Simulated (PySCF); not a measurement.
BSi₂N₃H₁₀: excited-state calculation

BSi₂N₃H₁₀, SMILES NB(N)N([SiH3])[SiH3], computed with TDA CAM-B3LYP/6-31G, vertical, gas phase, core orbitals frozen in the response (PySCF 2.14.0).

The geometry comes from this level: GFN2-xTB. It belongs to a series of runs on one base structure; here: CAM-B3LYP/6-31G; 1 states, TDA; aux def2-universal-jkfit.

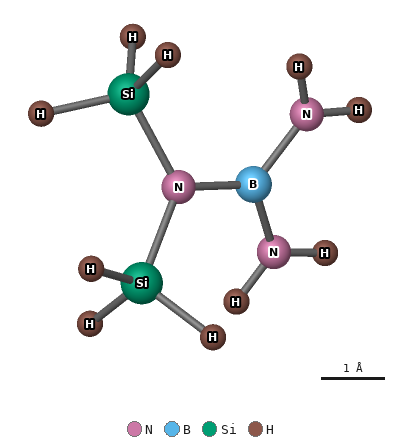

The structure as given in the input (ball-and-stick view, seen at a tilt).

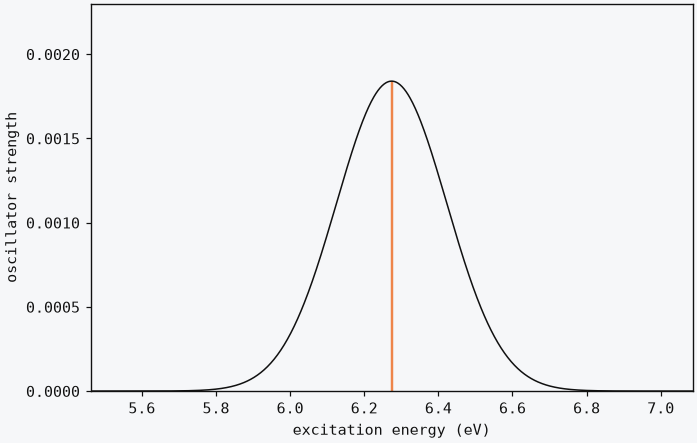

Computed excitations as sticks (degenerate states added up, dark ones marked on the axis), with a Gaussian envelope of 0.35 eV full width at half maximum, scaled to the tallest. Of the 1 states the lowest lies at 6.27 eV (f = 0.002); the strongest line is at 6.27 eV, or 198 nm (f = 0.002).

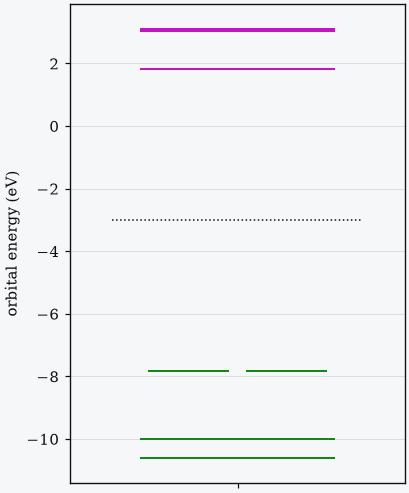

Orbital energies near the frontier; the dotted line parts filled from empty levels, and levels within 0.02 eV of each other stand side by side. Highest filled −7.82 eV, lowest empty 1.83 eV, 9.65 eV apart.

These pictures come from the run below.

The input
```
{"job": {"kind": "uv", "xc": "CAM-B3LYP", "basis": "6-31G", "nstates": 1, "ntriplets": 5, "tda": true, "scf": {"aux": "def2-universal-jkfit"}}, "charge": 0, "multiplicity": 1}
N     -1.374010    -1.178192     1.063233
B     -0.959202    -0.114194     0.237292
N     -1.928087     0.789052    -0.244205
N      0.446619     0.050662    -0.112487
Si     1.470367    -1.348745    -0.199541
Si     1.054089     1.645196    -0.431766
H     -2.331241    -1.325942     1.326938
H     -0.733486    -1.802687     1.514785
H     -2.904094     0.717435    -0.021359
H     -1.719861     1.518672    -0.898590
H      2.594010    -1.033496    -1.082755
H      1.983443    -1.707719     1.135275
H      0.704570    -2.472601    -0.747675
H      2.500290     1.629288    -0.210351
H      0.775437     2.046299    -1.823107
H      0.413558     2.595916     0.482900
```

The first line tells a small driver script what to run in PySCF; the rest is the geometry in Å.

Launched with:
```bash
OMP_NUM_THREADS=1 python <driver script> task.json out
```

Output
```
final grid: 121760 points
cycle   1  E = -773.8936613625  dE =  7.271e-01  |g| = 6.274e-01  |ddm| = 3.567e+00
cycle   2  E = -773.8860919967  dE =  7.569e-03  |g| = 6.793e-01  |ddm| = 1.100e+00
cycle   3  E = -773.9867794985  dE = -1.007e-01  |g| = 6.541e-02  |ddm| = 5.964e-01
cycle   4  E = -773.9874770158  dE = -6.975e-04  |g| = 3.906e-02  |ddm| = 8.705e-02
cycle   5  E = -773.9878097920  dE = -3.328e-04  |g| = 4.060e-03  |ddm| = 3.274e-02
cycle   6  E = -773.9878143237  dE = -4.532e-06  |g| = 4.856e-04  |ddm| = 6.065e-03
cycle   7  E = -773.9878144257  dE = -1.020e-07  |g| = 1.182e-04  |ddm| = 1.152e-03
cycle   8  E = -773.9878144304  dE = -4.759e-09  |g| = 1.842e-05  |ddm| = 2.112e-04
cycle   9  E = -773.9878144306  dE = -2.201e-10  |g| = 3.301e-06  |ddm| = 5.122e-05
converged SCF energy = -773.9878144306

Static polarisability (au): isotropic 67.600, principal 52.769 74.623 75.408

Singlet excitations
state   eV       nm        f      main configurations
  1   6.2740    197.6   0.00184   H->L 0.96

Triplet excitations (Tamm-Dancoff, eV): 5.8760 6.4581 7.1624 7.4186 7.4903
```

Key numbers

```json
{"quantity": "outcome", "value": "converged"}
{"quantity": "total energy", "value": "−773.987814 hartree"}
{"quantity": "HOMO", "value": "−7.82 eV"}
{"quantity": "LUMO", "value": "1.83 eV"}
{"quantity": "dipole moment", "value": "1.46 D"}
{"quantity": "mean polarisability", "value": "67.60 a.u."}
{"quantity": "lowest singlet excitation", "value": "6.27 eV"}
{"quantity": "hardware", "value": "1 CPU thread, shared host"}
{"quantity": "wall time", "value": "12 s"}
{"quantity": "peak memory", "value": "0.53 GiB"}
```

Settings noted for this run: CAM-B3LYP/6-31G; 1 states, TDA; aux def2-universal-jkfit.

Hardware used: one thread of Intel Xeon Platinum 8259CL. The machine was shared with other jobs.
